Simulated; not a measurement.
# Where in k electrons pass: Ag(110) / three layers of Pd(110) / Ag(110)

Electrons pass Ag(110) / three layers of Pd(110) / Ag(110) along the stacking direction (PBE). Each point is one wave vector in the plane, which is kept on the way through; one spin is counted, at 0.01 eV from the Fermi level. The mesh has 26 × 18 points. All parts share one lattice in the plane, so those that would have another are stretched or squeezed there. The atoms stand where they were built, without relaxation.

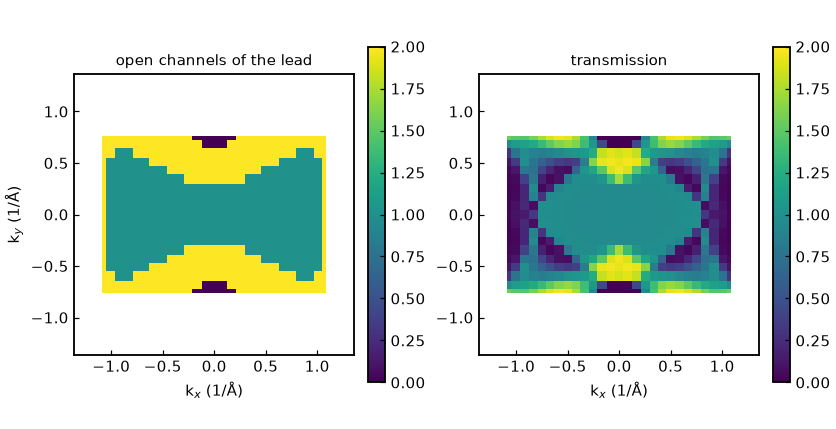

Averaged over the zone the lead offers 1.38 channels a cell and 0.85 passes, 62 %.

Values given without a source come from calculations.

Cost of the run (SCF and transmission, PBE, Ag13Pd3, 16 atoms, k-mesh 13×9×2, cutoff 420 eV): 9.9 min of wall time on 4 threads of Arm Neoverse V1, shared host.
